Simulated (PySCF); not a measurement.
```xyz
20

Ru    0.3527    0.3492   -0.3177
C    -0.7839    0.4897    1.6319
C     0.2730    1.4636    1.6573
C     1.5065    0.7736    1.5918
C     1.2262   -0.6351    1.5276
C    -0.1840   -0.7965    1.5741
H    -1.8509    0.6967    1.6881
H     0.1437    2.5427    1.7237
H     2.4961    1.2276    1.6008
H     1.9627   -1.4360    1.4971
H    -0.7203   -1.7420    1.5201
C     1.7436    0.2664   -1.5400
O     2.6209    0.2129   -2.2784
C    -0.5737    1.5250   -1.4081
O    -1.1697    2.2540   -2.0630
C    -0.5676   -1.1874   -1.3511
C    -1.8567   -1.2805   -1.6904
H     0.0733   -2.0515   -1.5776
H    -2.5757   -0.4707   -1.5236
H    -2.2539   -2.1876   -2.1631
```

Geometry: PBE0-D3(BJ)/def2-SVP; core potentials replace the inner electrons of Ru.

Computed with PBE0/def2-SVPD, SCF density, gas phase, scalar-relativistic core potentials on the heavy atoms in PySCF.

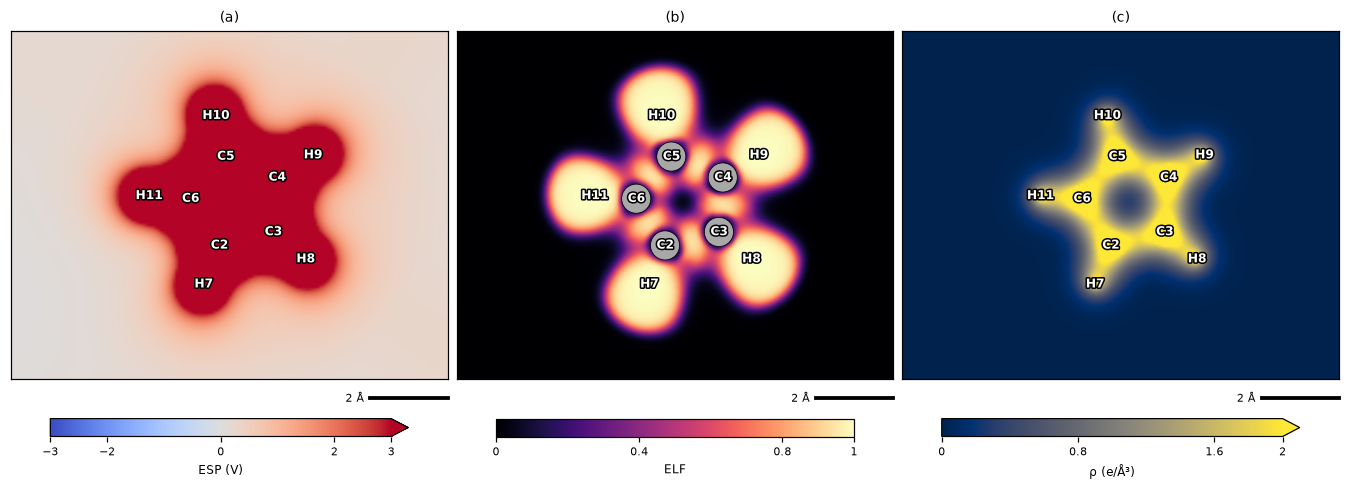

C₉H₈O₂Ru (RuCp(CO)2(vinyl)). (a) molecular electrostatic potential; (b) ELF; (c) electron density on the plane of atoms C4, C5 and H10. Grey discs cover the atomic cores in the ELF map.

> Interpret the plot.

Atoms in the plane: C and H. C–H (1.09 Å): the density is about 2 e/Å³ at the midpoint; the ELF climbs to about 1 towards the hydrogen, as it does in any bond to H: a covalent bond by its length. C–C (1.41 Å): ρ at the midpoint is about 2 e/Å³; the ELF peaks at about 0.95 between the atoms; localised, covalent bonding. The potential has no marked negative region in this plane.

Timing: the TDDFT PBE0/def2-SVPD run behind this (20 atoms in its input) took 7.8 min of wall time on one thread of Intel Xeon at 2.5 GHz, with a peak memory of 1.6 GiB. The host was shared, so the time is rough.
